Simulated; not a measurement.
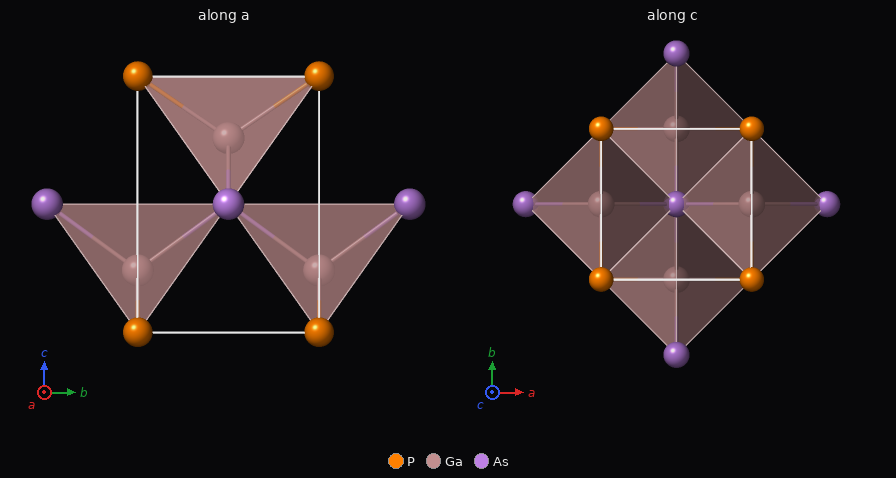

The image is a polyhedral drawing of a crystal, viewed along the a axis and along the c axis. The frame is the conventional unit cell; atoms at its boundary are shown with their periodic copies. Some atoms of the next cells are drawn as well.

Ga₂AsP, space group P-4m2 (No. 115), a = 3.93 Å, b = 3.93 Å, c = 5.55 Å, α = 90.00°, β = 90.00°, γ = 90.00°.

Run with difference of finished runs, DFT, PBE, plane waves, PAW and these settings: a basis cut at 420 eV.

Metal or not?

A semiconductor at this level, with a gap of 1.08 eV.

Provenance: a structure type filled with these elements by a generator (whether the compound takes this form wasn't checked). Earlier steps of the study may have refined or changed the cell and positions. It went into a calculation with the program.
